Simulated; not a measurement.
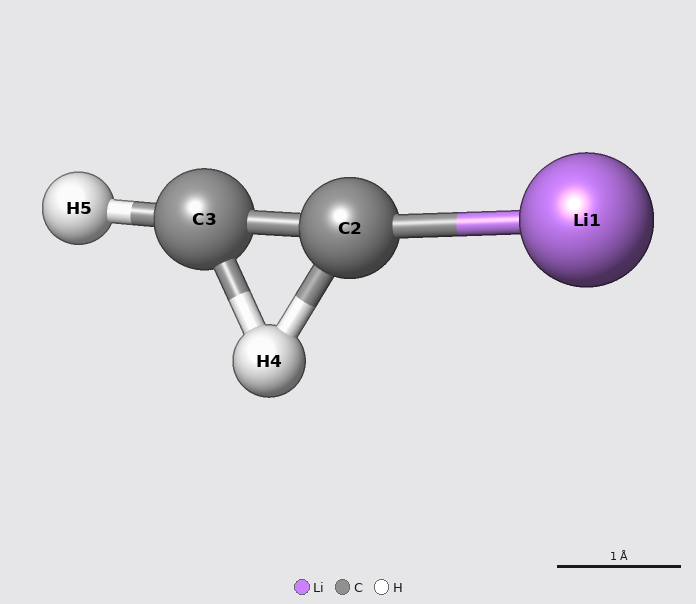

The view is orthographic, and the bar gives the scale. The species has charge +1 and is a spin singlet. Computed geometry: PBE-D4/def2-SVP optimisation. No frequency run is at hand to confirm it as a minimum.

Reconstruct the coordinates (Å) as seen: x to the right, y up, z towards the viewer, origin at the mean of the atomic positions.

```xyz
5
C2H2Li
Li   2.36   0.22   0.83
C    0.42   0.16   0.15
C   -0.76   0.23  -0.27
H   -0.23  -0.93  -0.06
H   -1.79   0.32  -0.64
```

The run behind this (5 atoms in its input) took 2.1 s on 2 threads of AMD EPYC 9R45. The host was shared, so the time is rough. The program was a development build.
